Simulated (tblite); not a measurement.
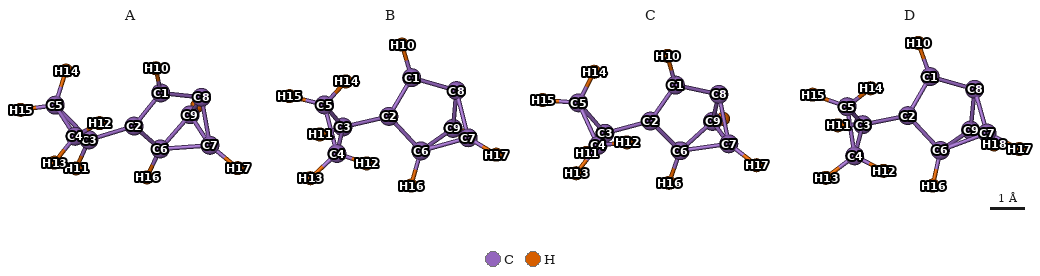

4 geometries from one relaxation of C9H9 (multiplicity 2), in shuffled order. Style: ball-and-stick. Shown at a tilt.

Level of theory: tblite, GFN2-xTB geometry optimisation, gas phase. 

Q: Put them in the order of the run, from the start to the converged end.

A: D, B, C, A. They are steps 0, 66, 85, 126, at +14.7 kcal/mol, +1.55 kcal/mol, +0.91 kcal/mol relative to the last. After 126 geometry steps the energy has fallen by 14.7 kcal/mol. The atom that moves furthest after the best rigid fit is H10 (1.68 Å). Largest moves by element: H 1.68 Å, C 1.02 Å. Near-neighbour distances that change, for instance: C7–C8 1.463 → 1.499 Å, C8–C9 1.471 → 1.499 Å, C2–C3 1.439 → 1.465 Å, C2–C6 1.481 → 1.503 Å. Bond angles that change, for instance: C9–C7–H17 110.8° → 135.7°, C8–C7–H17 129.1° → 137.1°, C2–C1–H10 128.1° → 131.0°. Among other motions, torsion angles change about C2–C3 by about 90°. Cost: 0.63 s on 1 thread of AMD EPYC 9R45 96-Core Processor (shared host).
